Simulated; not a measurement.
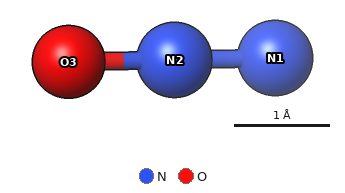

Fig. 1: The structure (ball-and-stick view, seen at a tilt; atoms are numbered from 1 in the order of the input). Bond lengths as drawn: N–N 1.12 Å and N–O 1.17 Å.

N$_{2}$O: single-point calculation

System: N$_{2}$O.
Method: RPA (PBE)/6-31G*, RKS.

The geometry comes from this level: PBE0-D4/def2-TZVP.

The input
```yaml
crystal:
  periodic: [false, false, false]
  atoms:
    - {symbol: "N", position_ang: [-0.511700, 1.001300, -0.167900]}
    - {symbol: N, position_ang: [-0.008400, 0.016500, -0.002800]}
    - {symbol: O, position_ang: [0.520100, -1.017800, 0.170700]}
basis:
  gaussian:
    orbitals: "6-31G*"
    fitting: {mean_field: def2-universal-jkfit, correlation: cc-pV5Z-rifit.json}
hamiltonian: {xc: pbe}
correlation: {method: rpa}
```

Command:
```bash
dft run input.yaml --threads 1 --pin off --max-ram 3480MiB --events-out events.jsonl --progress --plain --runs-dir runs
```

The program's output
```
Functional definition: PBE
  name "PBE"
  parameter kappa = 0.804
  parameter beta = 0.06672455060314922
  exchange = pbe_x(kappa = kappa, mu = beta*pi^2/3)
  correlation = pbe_c(beta = beta)
231 factors; integrals over basis functions are off by at most 1.5e-2 eV
579 factors; integrals over basis functions are off by at most 1.2e-3 eV
mean field evaluation 1: about -5017.5416 eV, gradient 3.8e1 eV
mean field evaluation 2: about -5017.5422 eV, gradient 3.8e1 eV
mean field evaluation 4: about -5017.1264 eV, gradient 4.0e1 eV
mean field evaluation 8: about -5020.1369 eV, gradient 2.6e-2 eV
mean field -5020.13700676 eV, -184.4866322272 hartree, gradient 8.0e-6 eV, S^2 0.000000; 0 other end points of the search recorded, 0 dependent functions left out
3 core orbitals not correlated: weight in the atoms' cores, before any rotation towards them, 1.000 or more for the frozen orbitals, at most 0.000 for the correlated occupied ones
reference -4997.23250687 eV, -183.6449073816 hartree; 8, 8 occupied and 34, 34 virtual orbitals, 579 factors
Total energy: -5017.23893485 eV, -184.3801300489 hartree
```

Key numbers

| quantity | value |
| --- | --- |
| outcome | converged |
| total energy | −184.380130 hartree |
| SCF energy | −184.486633 hartree |
| correlation energy | −0.735223 hartree |
| basis functions | 45 |
| SCF solution under orbital rotations | stable |
| hardware | 1 thread of Arm Neoverse V2, 24 GiB of memory available, shared host |
| wall time | 0.58 s |
| peak memory | 0.097 GiB |
